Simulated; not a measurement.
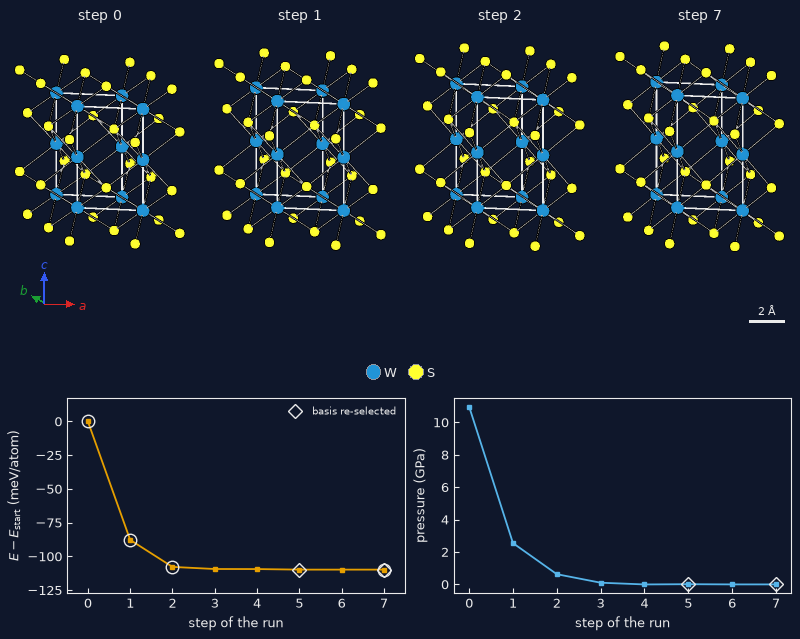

Frames of a relaxation of solid WS (built on the nickel arsenide type), marked on the history of the run. The picture is a ball-and-stick view of the cell of the calculation, seen slightly off an axis.

Method: DFT PBE+U, scalar-relativistic, plane waves, PAW.

Input
```yaml
crystal:
  lattice:
    - [3.8704035356, 0.0, 0.0]
    - [-1.9352017678, 3.3518677848, 0.0]
    - [0.0, 0.0, 5.995106632]
  atoms:
    - { symbol: W, position: [0.0, 0.0, 0.0], spin: 1.64 }
    - { symbol: W, position: [0.0, 0.0, 0.5], spin: 1.64 }
    - { symbol: S, position: [0.3333333333, 0.6666666667, 0.25] }
    - { symbol: S, position: [0.6666666667, 0.3333333333, 0.75] }
basis:
  ecutwfc: 420
kpoints:
  mp_grid: { grid: [12, 12, 8] }
hamiltonian:
  xc: pbe
  hubbard: { sites: [{ species: W, l: d, u_eff: 6.2 }] }
scf:
  occupations: { method: gaussian, width: 0.1 }
output:
  forces: true
  stress: true
  eigenvalues: true
  populations: true
magnetization:
  spin_polarized: true
relax:
  adjacent_minimum: "off"
  f_tol: 0.01
  max_steps: 80
  cell: { stress_tol: 0.05 }
```

Launched with:
```bash
dft run input.yaml --threads 1 --pin off --max-ram 2560MiB --backend cpu --events-out ev --progress --plain --runs-dir out
```

> What happens along the run?

No atom moves by more than 0.005 Å relative to the cell. Cell: a = b 3.870 → 3.851 Å (−0.5 %), c 5.995 → 6.636 Å (+10.7 %). Volume +9.6 %. Near-neighbour distances that change, for instance: W1–W2 2.998 → 3.318 Å, W1–S3 2.691 → 2.774 Å. Bond angles that change, for instance: W1–S3–W2 67.7° → 73.5°, S3–W1–S4 88.0° → 92.1°, S3–W1–S3 92.0° → 87.9°. The space group stays P6_3/mmc (No. 194). The energy falls by 110 meV per atom in 5 accepted moves (7 points after the start). All forces vanish by symmetry, so only the cell relaxes. Pressure: 10.98 GPa at the start and 0.00 GPa at the end. The SCF was repeated twice at an unchanged geometry on a basis and grid sized afresh for the cell, which shifted the energy by 0.4 meV per atom at most. The run took 7.9 min on 1 thread of Intel(R) Xeon(R) Processor @ 2.50GHz (Skylake/Cascade Lake), on a shared host, peak memory 0.81 GiB. Energy changes below include the shifts from bases selected anew. From step 0 to 1: volume +7.4 %, energy −87.7 meV per atom. From step 1 to 2: volume +1.5 %, energy −20.0 meV per atom. From step 2 to 7: volume +0.5 %, energy −2.0 meV per atom.

```
step  E − E(0), meV/atom  pressure, GPa  volume, Å³/atom                      note
   0                0.00          10.98           19.444                          
   1              -87.74           2.55           20.888                          
   2             -107.72           0.63           21.193                          
   3             -109.28           0.11           21.282                          
   4             -109.32           0.00           21.302                          
   5             -109.74           0.01           21.302  same geometry, new basis
   6             -109.74           0.00           21.303                          
   7             -109.74           0.00           21.303  same geometry, new basis
```
